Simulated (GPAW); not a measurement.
# Calculation of the molecule and its ions of SiH$_{2}$SClO (part 2 of 3)

The same run, continued: SiH$_{2}$SClO, multiplicity 2; LDA (PW92)/sz(dzp), UKS, scalar-relativistic datasets (GPAW 26.7.0). The geometry comes from this level: GFN2-xTB.

Geometry of the input (Å):
```
O  -1.0635  0.2551  -0.7092
Si 0.3917  0.0208  -0.0511
S  0.5120  0.9764  1.8564
Cl 0.7758  -1.9445  0.1916
H  -1.8949  0.0276  -0.2985
H  1.2790  0.6645  -0.9893
```

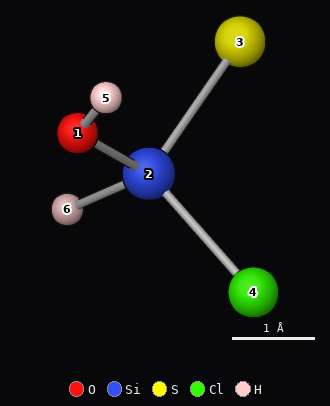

**Figure 1.** The structure as given in the input (ball-and-stick view, seen at an oblique angle; atoms are numbered from 1 in the order of the input).

### Output, continued
```
convergence criteria:
- Maximum [total energy] change in last 3 cyles: 0.0005 eV / valence electron
- Maximum integral of absolute [dens]ity change: 0.0001 electrons / valence electron
- Maximum integral of absolute [eigenst]ate change: 4e-08 eV^2 / valence electron
maximum number of iterations: 100

SCF iterations
|iter     |     time |      energy | eigst |  dens |  magmom |
|---------|----------|-------------|-------|-------|---------|
|iter:   1| 00:00:03 |  -20.861608 |      c|       |  +0.9989|
|iter:   2| 00:00:03 |  -20.282771 |      c| -0.71 |  +0.9990|
|iter:   3| 00:00:04 |  -17.898256 |      c| -0.74 |  +0.9997|
|iter:   4| 00:00:04 |  -17.836077 |      c| -1.00 |  +0.9998|
|iter:   5| 00:00:04 |  -17.720377 |      c| -1.12 |  +0.9999|
|iter:   6| 00:00:05 |  -17.715430 |      c| -1.48 |  +0.9999|
|iter:   7| 00:00:05 |  -17.714547c|      c| -1.50 |  +1.0000|
|iter:   8| 00:00:05 |  -17.712974c|      c| -1.63 |  +1.0000|
|iter:   9| 00:00:05 |  -17.713225c|      c| -2.07 |  +1.0000|
|iter:  10| 00:00:06 |  -17.712165c|      c| -1.95 |  +1.0000|
|iter:  11| 00:00:06 |  -17.712168c|      c| -2.85 |  +1.0000|
|iter:  12| 00:00:07 |  -17.712167c|      c| -3.21 |  +1.0000|
|iter:  13| 00:00:07 |  -17.712187c|      c| -3.51 |  +1.0000|
|iter:  14| 00:00:07 |  -17.712183c|      c| -3.94 |  +1.0000|
|iter:  15| 00:00:08 |  -17.712182c|      c| -4.80c|  +1.0000|

Converged in 15 steps
SCF loop duration: 4.746 s (0.316 s/step)
Energy contributions relative to reference atoms: (reference = -33254.592745)

Energy contributions:
  Kinetic:          58.033368
  Coulomb:         -48.632242
  Zero:              1.241177
  External:          0.000000
  Xc:              -28.348181
  Entropy:          -0.012606
  Spinorbit:         0.000000
  ----------------------------
  Free energy:     -17.718485
  Extrapolated:    -17.712182

dipole moment: (-0.379004, -0.049869, 0.032568)  # |e|*Ang

Total magnetic moment: (0.000000, 0.000000, 1.000018)

Local magnetic moments
|        x |        y |         z |
|----------|----------|-----------|
| 0.000000 | 0.000000 |  0.017441 |  # O    0
| 0.000000 | 0.000000 | -0.006903 |  # Si   1
| 0.000000 | 0.000000 |  0.452185 |  # S    2
| 0.000000 | 0.000000 |  0.020948 |  # Cl   3
| 0.000000 | 0.000000 | -0.000165 |  # H    4
| 0.000000 | 0.000000 |  0.002626 |  # H    5

Fermi levels: -3.097, -6.350
Eigenvalues  # (at kpt = [0.000, 0.000, 0.000])
| band index |      eig [eV] | occ [0-1] |      eig [eV] | occ [0-1] |
|------------|---------------|-----------|---------------|-----------|
|          0 |       -26.708 |     1.000 |       -26.671 |     1.000 |
|        ... |               |           |               |           |
|          5 |       -11.254 |     1.000 |       -11.200 |     1.000 |
|          6 |       -10.341 |     1.000 |       -10.161 |     1.000 |
|          7 |        -8.926 |     1.000 |        -8.846 |     1.000 |
|          8 |        -8.337 |     1.000 |        -8.252 |     1.000 |
|          9 |        -8.082 |     1.000 |        -8.037 |     1.000 |
|         10 |        -7.715 |     1.000 |        -7.502 |     1.000 |
|         11 |        -7.192 |     1.000 |        -6.358 |     0.675 |
|         12 |        -6.966 |     1.000 |        -6.343 |     0.325 |
|         13 |        -1.069 |     0.000 |        -0.914 |     0.000 |
|         14 |         0.253 |     0.000 |         0.394 |     0.000 |
|         15 |         0.615 |     0.000 |         0.683 |     0.000 |
|         16 |         2.579 |     0.000 |         2.634 |     0.000 |
|         17 |         4.693 |     0.000 |         4.726 |     0.000 |

Gap: 5.274 eV
Transition (v -> c):
  (s=1, k=0, n=12, [0.00, 0.00, 0.00]) -> (s=0, k=0, n=13, [0.00, 0.00, 0.00])
No difference between direct/indirect transitions
vacuum-level: 0.000  # V
neutral       -17.71218 eV
  __  _  _
 | _ |_)|_||  |
 |__||  | ||/\| - 26.7.0

units:  Angstrom and eV
cores:  1
OpenMP: False

Versions:
  Python: 3.12.14
  ASE:    3.29.0
  Numpy:  2.5.5
  Scipy:  1.18.1
  Libxc:  7.0.0

        _gpaw.cpython-312-aarch64-linux-gnu.so

Input parameters:
  mode=LCAO(),
  basis={'default': 'sz(dzp)'},
  charge=1,
  h=0.25,
  maxiter=100,
  occupations=Occupations(name='fermi-dirac', width=0.01, fixmagmom=False),
  symmetry=Symmetry(point_group=False, time_reversal=False),
  xc=XC(name='LDA')

timing:  # [seconds]
  Total: 7.750  # ━━━━━━━━━━━━━━━━━━━━━━━━━━━━━━━━━━━━━━━━━━━━━━━━━━━━━━━━━━━
  Init:  2.974  # ━━━━━━━━━━━━━━━━━━━━━━╸
  SCF:   4.746  # ━━━━━━━━━━━━━━━━━━━━━━━━━━━━━━━━━━━━

Max RSS: 422.977  # MiB
        .-----------------------------.
       /|                             |
      / |                             |
     /  |                             |
    /   |                             |
   /    |                             |
  /     |                             |
 *      |                             |
 |      |             S               |
 |      |                             |
 |      |                             |
 |      |             Si              |
 |      |       H O  Cl H             |
 |      |                             |
 |      |                             |
 |      .-----------------------------.
 |     /                             /
 |    /                             /
 |   /                             /
 |  /                             /
 | /                             /
 |/                             /
 *-----------------------------*

Atoms  # Å, Bohr magnetons
|   | symbol |        x |        y |        z |    initial magnetic moments |
|---|--------|----------|----------|----------|-----------------------------|
| 0 |      O | 5.331400 | 6.699600 | 4.780100 | ( 0.0000,  0.0000,  0.0000) |
| 1 |     Si | 6.786600 | 6.465300 | 5.438200 | ( 0.0000,  0.0000,  0.0000) |
| 2 |      S | 6.906900 | 7.420900 | 7.345700 | ( 0.0000,  0.0000,  0.0000) |
| 3 |     Cl | 7.170700 | 4.500000 | 5.680900 | ( 0.0000,  0.0000,  0.0000) |
| 4 |      H | 4.500000 | 6.472100 | 5.190800 | ( 0.0000,  0.0000,  0.0000) |
| 5 |      H | 7.673900 | 7.109000 | 4.500000 | ( 0.0000,  0.0000,  0.0000) |

Unit cell  # Å
| periodic |         x |         y |         z |   lengths |    angles |
|----------|-----------|-----------|-----------|-----------|-----------|
|       no | 12.173900 |  0.000000 |  0.000000 | 12.173900 | 90.000000 |
|       no |  0.000000 | 11.920900 |  0.000000 | 11.920900 | 90.000000 |
|       no |  0.000000 |  0.000000 | 11.845700 | 11.845700 | 90.000000 |

Number of symmetries: 1
Symmetry operations  # r_c * U_cc + t_c -> r_c
|   | kind |            matrix            |
|---|------|------------------------------|
| 0 |  E   |  1, 0, 0,  0, 1, 0,  0, 0, 1 |

BZ-sampling:
  Number of BZ points: 1
  Number of IBZ points: 1

  Monkhorst-Pack size: [1, 1, 1]
  Monkhorst-Pack shift: [0, 0, 0]

K-points  # in reciprocal-cell coordinates
|   |                                coordinates |     weight |
|---|--------------------------------------------|------------|
| 0 | (  0.00000000,   0.00000000,   0.00000000) | 1.00000000 |

basis functions: 18
Spin-components: 1 (collinear spins)
Bands:           18
Projectors:      26
Spin-degeneracy: 2
Datatype:        <class 'float'>

  Storage: CPU
  Wave functions: 2_592 bytes (2_592 per core)

Parallelization:
  kpt:    1
  domain: 1
  band:   1

Density:
  Valence electrons: 25.0
  Components: 1
  Grid points: [48 48 48]
  Charge: 1.0  # |e|

Potential:
  Grid points: [48 48 48]

species:
  O:
    name:    Oxygen
    Z:       8.0
    valence: 6
    core:    2
    charge:  0.0  # [|e|]
    file:    O.LDA.gz
    compensation charges:
      type: gauss
      rc: 0.21  # [Å]
      lmax: 2
    cutoffs:
      filter: 1.17  # [Å]
      core: 0.83  # [Å]
    projectors
    | kind |    occ | energy [eV] | rcut [Å] |
    |------|--------|-------------|----------|
    |   2s |  2.000 |     -23.752 |    0.688 |
    |   2p |  4.000 |      -9.195 |    0.598 |
    |    s |        |       3.459 |    0.688 |
    |    p |        |      18.016 |    0.598 |
    |    d |        |       0.000 |    0.619 |

    LCAO basis set for O:
      Name: sz(dzp)
      File: O.dzp.basis.gz
      Number of radial functions: 2
      Number of spherical harmonics: 4
        l=0, rc=4.3438 Bohr: 2s-sz confined orbital
        l=1, rc=5.3906 Bohr: 2p-sz confined orbital
      Number of RI-basis functions 0

  Si:
    name:    Silicon
    Z:       14.0
    valence: 4
    core:    10
    charge:  0.0  # [|e|]
    file:    Si.LDA.gz
    compensation charges:
      type: gauss
      rc: 0.33  # [Å]
      lmax: 2
    cutoffs:
      filter: 1.86  # [Å]
      core: 2.06  # [Å]
    projectors
    | kind |    occ | energy [eV] | rcut [Å] |
    |------|--------|-------------|----------|
    |   3s |  2.000 |     -10.878 |    1.058 |
    |   3p |  2.000 |      -4.162 |    1.058 |
    |    s |        |      16.334 |    1.058 |
    |    p |        |      23.049 |    1.058 |
    |    d |        |       0.000 |    1.058 |

    LCAO basis set for Si:
      Name: sz(dzp)
      File: Si.dzp.basis.gz
      Number of radial functions: 2
      Number of spherical harmonics: 4
        l=0, rc=6.8594 Bohr: 3s-sz confined orbital
        l=1, rc=9.0625 Bohr: 3p-sz confined orbital
      Number of RI-basis functions 0

  S:
    name:    Sulfur
    Z:       16.0
    valence: 6
    core:    10
    charge:  0.0  # [|e|]
    file:    S.LDA.gz
    compensation charges:
      type: gauss
      rc: 0.24  # [Å]
      lmax: 2
    cutoffs:
      filter: 1.77  # [Å]
      core: 1.66  # [Å]
    projectors
    | kind |    occ | energy [eV] | rcut [Å] |
    |------|--------|-------------|----------|
    |   3s |  2.000 |     -17.278 |    0.974 |
    |   3p |  4.000 |      -7.106 |    0.979 |
    |    s |        |       9.933 |    0.974 |
    |    p |        |      20.105 |    0.979 |
    |    d |        |       0.000 |    0.900 |

    LCAO basis set for S:
      Name: sz(dzp)
      File: S.dzp.basis.gz
      Number of radial functions: 2
      Number of spherical harmonics: 4
        l=0, rc=5.5156 Bohr: 3s-sz confined orbital
        l=1, rc=6.9375 Bohr: 3p-sz confined orbital
      Number of RI-basis functions 0

  Cl:
    name:    Chlorine
    Z:       17.0
    valence: 7
    core:    10
    charge:  0.0  # [|e|]
    file:    Cl.LDA.gz
    compensation charges:
      type: gauss
      rc: 0.25  # [Å]
      lmax: 2
    cutoffs:
      filter: 1.40  # [Å]
      core: 1.49  # [Å]
    projectors
    | kind |    occ | energy [eV] | rcut [Å] |
    |------|--------|-------------|----------|
    |   3s |  2.000 |     -20.688 |    0.794 |
    |   3p |  5.000 |      -8.701 |    0.794 |
    |    s |        |       6.523 |    0.794 |
    |    p |        |      18.511 |    0.794 |
    |    d |        |       0.000 |    0.794 |

    LCAO basis set for Cl:
      Name: sz(dzp)
      File: Cl.dzp.basis.gz
      Number of radial functions: 2
      Number of spherical harmonics: 4
        l=0, rc=5.1719 Bohr: 3s-sz confined orbital
        l=1, rc=6.2656 Bohr: 3p-sz confined orbital
      Number of RI-basis functions 0

  H:
    name:    Hydrogen
    Z:       1.0
    valence: 1
    core:    0
    charge:  0.0  # [|e|]
    file:    H.LDA.gz
    compensation charges:
      type: gauss
      rc: 0.15  # [Å]
      lmax: 2
    cutoffs:
      filter: 0.85  # [Å]
      core: 0.53  # [Å]
    projectors
    | kind |    occ | energy [eV] | rcut [Å] |
    |------|--------|-------------|----------|
    |   1s |  1.000 |      -6.353 |    0.476 |
    |    s |        |      20.858 |    0.476 |
    |    p |        |       0.000 |    0.476 |

    LCAO basis set for H:
      Name: sz(dzp)
      File: H.dzp.basis.gz
      Number of radial functions: 1
      Number of spherical harmonics: 1
        l=0, rc=6.4219 Bohr: 1s-sz confined orbital
      Number of RI-basis functions 0

Reference energy: -33254.592745  # eV

eigensolver:
  <gpaw.new.lcao.eigensolver.LCAOEigensolver object at 0xe2e289f819d0>
density mixing:
  MSR1-Mixer
  Pratt-step length: 0.05
  Maximum mixing coefficient: 0.75
  Old densities: 10
  SVD Regularization: 0.005
  Good broyden scale: 1.0
  Trust region scale: 1.0
  Backstep threshold: 4.0
  History deletion threshold: 6.0
  Fourier metric: weight=20.0, sigma=0.015

occupation numbers:
  Fermi-Dirac:
    width: 0.0100  # eV

FastPoissonSolver using
    Stencil: 6*3+1=19 point O(h^6) finite-difference Laplacian
    FFT axes: []
    FST axes: [np.int64(0), np.int64(1), np.int64(2)]

xc functional:
  name: None
interpolation: tri-quintic # 5. degree polynomial

        .-----------------------------.
       /|                             |
      / |                             |
     /  |                             |
    /   |                             |
   /    |                             |
  /     |                             |
 *      |                             |
 |      |             S               |
 |      |                             |
 |      |                             |
 |      |             Si              |
 |      |       H O  Cl H             |
 |      |                             |
 |      |                             |
 |      .-----------------------------.
 |     /                             /
 |    /                             /
 |   /                             /
 |  /                             /
 | /                             /
 |/                             /
 *-----------------------------*

Atoms  # Å, Bohr magnetons
|   | symbol |        x |        y |        z |    initial magnetic moments |
|---|--------|----------|----------|----------|-----------------------------|
| 0 |      O | 5.331400 | 6.699600 | 4.780100 | ( 0.0000,  0.0000,  0.0000) |
| 1 |     Si | 6.786600 | 6.465300 | 5.438200 | ( 0.0000,  0.0000,  0.0000) |
| 2 |      S | 6.906900 | 7.420900 | 7.345700 | ( 0.0000,  0.0000,  0.0000) |
| 3 |     Cl | 7.170700 | 4.500000 | 5.680900 | ( 0.0000,  0.0000,  0.0000) |
| 4 |      H | 4.500000 | 6.472100 | 5.190800 | ( 0.0000,  0.0000,  0.0000) |
| 5 |      H | 7.673900 | 7.109000 | 4.500000 | ( 0.0000,  0.0000,  0.0000) |

Unit cell  # Å
| periodic |         x |         y |         z |   lengths |    angles |
|----------|-----------|-----------|-----------|-----------|-----------|
|       no | 12.173900 |  0.000000 |  0.000000 | 12.173900 | 90.000000 |
|       no |  0.000000 | 11.920900 |  0.000000 | 11.920900 | 90.000000 |
|       no |  0.000000 |  0.000000 | 11.845700 | 11.845700 | 90.000000 |

Number of symmetries: 1
Symmetry operations  # r_c * U_cc + t_c -> r_c
|   | kind |            matrix            |
|---|------|------------------------------|
| 0 |  E   |  1, 0, 0,  0, 1, 0,  0, 0, 1 |

BZ-sampling:
  Number of BZ points: 1
  Number of IBZ points: 1

  Monkhorst-Pack size: [1, 1, 1]
  Monkhorst-Pack shift: [0, 0, 0]

K-points  # in reciprocal-cell coordinates
|   |                                coordinates |     weight |
|---|--------------------------------------------|------------|
| 0 | (  0.00000000,   0.00000000,   0.00000000) | 1.00000000 |

basis functions: 18
Spin-components: 1 (collinear spins)
Bands:           18
Projectors:      26
Spin-degeneracy: 2
Datatype:        <class 'float'>

  Storage: CPU
  Wave functions: 2_592 bytes (2_592 per core)

Parallelization:
  kpt:    1
  domain: 1
  band:   1

Density:
  Valence electrons: 25.0
  Components: 1
  Grid points: [48 48 48]
  Charge: 1.0  # |e|

Potential:
  Grid points: [48 48 48]

species:
  O:
    name:    Oxygen
    Z:       8.0
    valence: 6
    core:    2
    charge:  0.0  # [|e|]
    file:    O.LDA.gz
    compensation charges:
      type: gauss
      rc: 0.21  # [Å]
      lmax: 2
    cutoffs:
      filter: 1.17  # [Å]
      core: 0.83  # [Å]
    projectors
    | kind |    occ | energy [eV] | rcut [Å] |
    |------|--------|-------------|----------|
    |   2s |  2.000 |     -23.752 |    0.688 |
    |   2p |  4.000 |      -9.195 |    0.598 |
    |    s |        |       3.459 |    0.688 |
    |    p |        |      18.016 |    0.598 |
    |    d |        |       0.000 |    0.619 |

    LCAO basis set for O:
      Name: sz(dzp)
      File: O.dzp.basis.gz
      Number of radial functions: 2
      Number of spherical harmonics: 4
        l=0, rc=4.3438 Bohr: 2s-sz confined orbital
        l=1, rc=5.3906 Bohr: 2p-sz confined orbital
      Number of RI-basis functions 0

  Si:
    name:    Silicon
    Z:       14.0
    valence: 4
    core:    10
    charge:  0.0  # [|e|]
    file:    Si.LDA.gz
    compensation charges:
      type: gauss
      rc: 0.33  # [Å]
      lmax: 2
    cutoffs:
      filter: 1.86  # [Å]
      core: 2.06  # [Å]
    projectors
    | kind |    occ | energy [eV] | rcut [Å] |
    |------|--------|-------------|----------|
    |   3s |  2.000 |     -10.878 |    1.058 |
    |   3p |  2.000 |      -4.162 |    1.058 |
    |    s |        |      16.334 |    1.058 |
    |    p |        |      23.049 |    1.058 |
    |    d |        |       0.000 |    1.058 |

    LCAO basis set for Si:
      Name: sz(dzp)
      File: Si.dzp.basis.gz
      Number of radial functions: 2
      Number of spherical harmonics: 4
        l=0, rc=6.8594 Bohr: 3s-sz confined orbital
        l=1, rc=9.0625 Bohr: 3p-sz confined orbital
      Number of RI-basis functions 0
```

Time and hardware: the GPAW run behind this (6 atoms in its input) needed 15 s of wall time on one thread of Arm Neoverse V1. The host was shared with other jobs.
